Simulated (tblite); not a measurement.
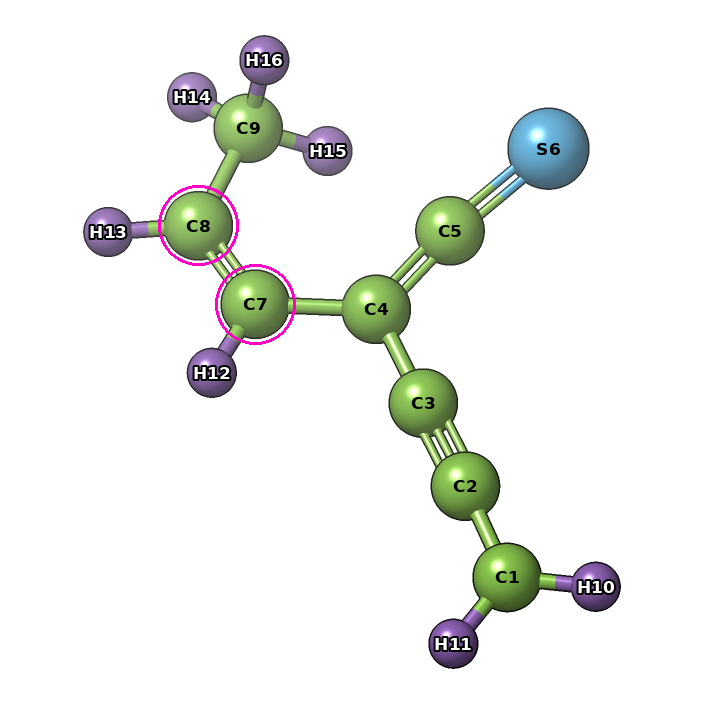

Atoms fade into the background with distance from the viewer. Circles mark the stereogenic atoms. State: neutral, doublet. The geometry was computed by an optimisation with GFN2-xTB. A GFN2-xTB frequency run at this geometry shows a minimum.

**Assign CIP descriptors.**

C7=C8: Z.

**Give a SMILES with the stereochemistry.**

[CH2]C#CC(=C=S)/C=C\C

Timing: the GFN2-xTB harmonic vibrations run behind this (16 atoms in its input) took 0.62 s of wall time on one thread of Arm Neoverse V1, with a peak memory of 0.17 GiB. The host was shared with other jobs, which can slow a run.
